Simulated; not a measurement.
# C3H7BFN: geometry optimisation in Python

What geometry does C3H7BFN take? Wanted for C3H7BFN: a geometry optimisation. SMILES: CC#C[BH-]([NH3+])F.

Computed with the Python package of the program. Level of theory: Hartree-Fock/def2-SVP.

### Step 1. The structure

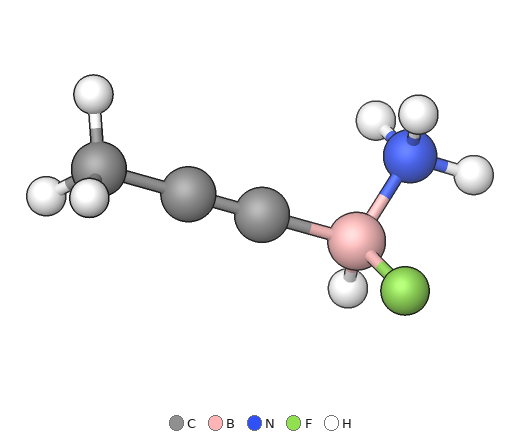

The structure that the script starts from, seen from a chosen angle (carbon grey, boron pink, nitrogen blue, fluorine green, hydrogen white).

The script holds or builds the structure itself.

### Step 2. The code

Input file run_opt.py:

```python
# -*- coding: utf-8 -*-
import dft as az
import numpy as np

geometry_ang = [
    ("C", [2.7017, 0.212, 0.6782]),
    ("C", [1.341, 0.2179, 0.1413]),
    ("C", [0.2196, 0.2225, -0.3007]),
    ("B", [-1.2206, 0.2276, -0.8672]),
    ("N", [-2.1551, -0.5749, 0.0514]),
    ("F", [-1.6922, 1.6007, -0.9665]),
    ("H", [3.0496, 1.2564, 0.816]),
    ("H", [3.3764, -0.312, -0.0296]),
    ("H", [2.7115, -0.313, 1.6555]),
    ("H", [-1.2124, -0.2612, -1.9547]),
    ("H", [-2.1725, -0.1476, 1.0054]),
    ("H", [-1.8256, -1.5648, 0.1172]),
    ("H", [-3.1214, -0.5635, -0.3462]),
]
molecule = az.Crystal.molecule()
for symbol, xyz in geometry_ang:
    molecule = molecule.atom(symbol, xyz)

base = (
    molecule.calculation()
    .basis(gaussian="def2-SVP")
    .functional("HF")
)
symbols = [site.symbol for site in molecule.cartesian_sites]
start = np.array([site.position_ang for site in molecule.cartesian_sites], dtype=float)
def progress(event):
    if event["event"] == "relax_step":
        row = event["data"]
        print(f"step {row['step']:3d}  E = {row['lagrangian_ev']:.6f} eV  largest force component {row['allowed_force_max_ev_ang']:.4f} eV/A")


rep = base.relax(force_tolerance=0.01).session().plan().execute(on_event=progress).report
end = np.array(rep["positions_ang"])

for key in ("converged", "free_energy_ev", "reference_energy_ev", "n_frozen", "n_occupied", "n_virtual"):
    print(f"{key:22s} {rep[key]}")

print("final positions (A) and the move of each atom")
for symbol, xyz, old in zip(symbols, end, start):
    print(f"{symbol:2s} {xyz[0]:10.5f} {xyz[1]:10.5f} {xyz[2]:10.5f}   {np.linalg.norm(xyz - old):7.4f}")
with open("c3h7bfn_opt.xyz", "w") as handle:
    handle.write(f"{len(symbols)}\nrelaxed C3H7BFN\n")
    handle.writelines(f"{s:2s} {x:11.6f} {y:11.6f} {z:11.6f}\n" for s, (x, y, z) in zip(symbols, end))
```

### Step 3. The calls as engine input

The engine receives this input:

```yaml
crystal:
  periodic: [false, false, false]
  atoms:
    - { symbol: C, position_ang: [2.7017, 0.212, 0.6782] }
    - { symbol: C, position_ang: [1.341, 0.2179, 0.1413] }
    - { symbol: C, position_ang: [0.2196, 0.2225, -0.3007] }
    - { symbol: B, position_ang: [-1.2206, 0.2276, -0.8672] }
    - { symbol: "N", position_ang: [-2.1551, -0.5749, 0.0514] }
    - { symbol: F, position_ang: [-1.6922, 1.6007, -0.9665] }
    - { symbol: H, position_ang: [3.0496, 1.2564, 0.816] }
    - { symbol: H, position_ang: [3.3764, -0.312, -0.0296] }
    - { symbol: H, position_ang: [2.7115, -0.313, 1.6555] }
    - { symbol: H, position_ang: [-1.2124, -0.2612, -1.9547] }
    - { symbol: H, position_ang: [-2.1725, -0.1476, 1.0054] }
    - { symbol: H, position_ang: [-1.8256, -1.5648, 0.1172] }
    - { symbol: H, position_ang: [-3.1214, -0.5635, -0.3462] }
basis:
  gaussian:
    orbitals: def2-SVP
hamiltonian:
  xc: hf
relax:
  f_tol: 0.01
```

### Step 4. The run

Command:

```bash
> python run_opt.py
```

The log of the run:

```text
step   1  E = -8055.778490 eV  largest force component 2.8931 eV/A
step   2  E = -8056.133794 eV  largest force component 1.8378 eV/A
step   3  E = -8056.206572 eV  largest force component 1.1943 eV/A
step   4  E = -8056.239693 eV  largest force component 0.0836 eV/A
step   5  E = -8056.240815 eV  largest force component 0.0315 eV/A
step   6  E = -8056.241011 eV  largest force component 0.0281 eV/A
step   7  E = -8056.241151 eV  largest force component 0.0152 eV/A
step   8  E = -8056.241185 eV  largest force component 0.0121 eV/A
step   9  E = -8056.241209 eV  largest force component 0.0058 eV/A
converged              True
free_energy_ev         -8056.241208616065
reference_energy_ev    -8056.241208616065
n_frozen               0
n_occupied             [23, 23]
n_virtual              [96, 96]
final positions (A) and the move of each atom
C     2.70776    0.19570    0.70422    0.0313
C     1.35456    0.23528    0.13366    0.0233
C     0.25803    0.28522   -0.35019    0.0887
B    -1.20172    0.31392   -0.98598    0.1480
N    -2.14835   -0.58395    0.06832    0.0203
F    -1.82349    1.55005   -0.95756    0.1410
H     3.09586    1.20558    0.84171    0.0734
H     3.39110   -0.34353    0.04705    0.0842
H     2.70901   -0.30116    1.67547    0.0233
H    -1.30112   -0.26341   -2.05190    0.1316
H    -2.12144   -0.16674    0.98595    0.0579
H    -1.81582   -1.53201    0.13986    0.0410
H    -3.10438   -0.59486   -0.25053    0.1021
```

Run time: 36 s. Hardware: 1 thread of Arm Neoverse V2, shared host; peak memory 0.32 GiB.

c3h7bfn_opt.xyz, as written:

```xyz
13
relaxed C3H7BFN
C     2.707765    0.195699    0.704219
C     1.354558    0.235284    0.133662
C     0.258028    0.285221   -0.350185
B    -1.201720    0.313923   -0.985978
N    -2.148355   -0.583947    0.068322
F    -1.823491    1.550054   -0.957562
H     3.095859    1.205581    0.841712
H     3.391097   -0.343534    0.047051
H     2.709008   -0.301165    1.675472
H    -1.301116   -0.263405   -2.051896
H    -2.121436   -0.166742    0.985955
H    -1.815821   -1.532011    0.139862
H    -3.104375   -0.594857   -0.250533
```

### Step 5. Size and end state of the run

From the engine's report, whether the script printed it or not:

| item | value |
| --- | --- |
| SCF cycles in all | 105 |
| orbitals | 119 |
| total energy (eV) | -8056.24121 |

### Step 6. Path of the relaxation

The steps of the relaxation:

```csv
step,E - E(step 1) (eV),largest force component (eV/Å)
1,0.0000,2.8931
2,-0.3553,1.8378
3,-0.4281,1.1943
4,-0.4612,0.0836
5,-0.4623,0.0315
6,-0.4625,0.0281
7,-0.4627,0.0152
8,-0.4627,0.0121
9,-0.4627,0.0058
```

Step 1 is the start.

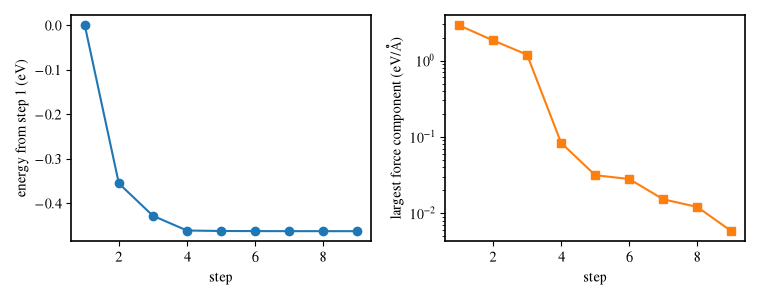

Energy and largest force along the relaxation.

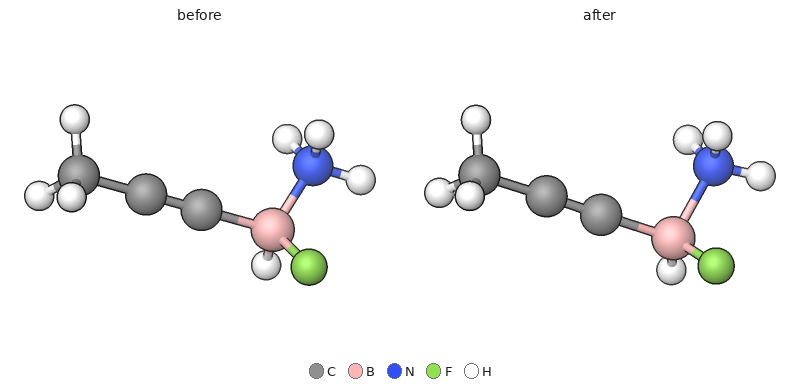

The structure before (left) and after (right) the relaxation, drawn at the same scale.

Before: Bond lengths: C1–C2 1.463 Å, C2–C3 1.205 Å, C3–B4 1.548 Å, B4–N5 1.537 Å, B4–F6 1.455 Å, C1–H7 1.109 Å, C1–H8 1.109 Å, C1–H9 1.109 Å, B4–H10 1.192 Å, N5–H11 1.045 Å, N5–H12 1.045 Å, N5–H13 1.045 Å. Angles (14 of 20 angles, heavy atoms first): C1–C2–C3 180.0°, C2–C3–B4 180.0°, C3–B4–N5 110.2°, C3–B4–F6 109.2°, N5–B4–F6 109.7°, C2–C1–H7 109.5°, C2–C1–H8 109.5°, C2–C1–H9 109.5°, C3–B4–H10 109.0°, N5–B4–H10 109.6°, F6–B4–H10 109.1°, B4–N5–H11 110.0°, B4–N5–H12 109.9°, B4–N5–H13 109.2°.

After: Bond lengths: C1–C2 1.469 Å, C2–C3 1.200 Å, C3–B4 1.592 Å, B4–N5 1.677 Å, B4–F6 1.384 Å, C1–H7 1.091 Å, C1–H8 1.091 Å, C1–H9 1.091 Å, B4–H10 1.216 Å, N5–H11 1.008 Å, N5–H12 1.007 Å, N5–H13 1.008 Å. Angles (14 of 20 angles, heavy atoms first): C1–C2–C3 178.7°, C2–C3–B4 178.6°, C3–B4–N5 104.9°, C3–B4–F6 114.8°, N5–B4–F6 102.2°, C2–C1–H7 110.6°, C2–C1–H8 110.9°, C2–C1–H9 111.0°, C3–B4–H10 114.6°, N5–B4–H10 104.5°, F6–B4–H10 113.9°, B4–N5–H11 109.6°, B4–N5–H12 111.2°, B4–N5–H13 110.0°.

### Step 7. Results

| quantity | value |
| --- | --- |
| total energy | -8056.2412 eV |
| dipole moment | 5.72 D |
| moves of the relaxation | 8 |
| energy gained | 0.463 eV |
| last largest force component | 0.0058 eV/Å |

**Reading.** After 8 moves the largest shift is 0.148 Å, of atom 4 (B). The end point is the stationary point reached from this start; no frequency run checks that it is a minimum, and the basis set is modest.
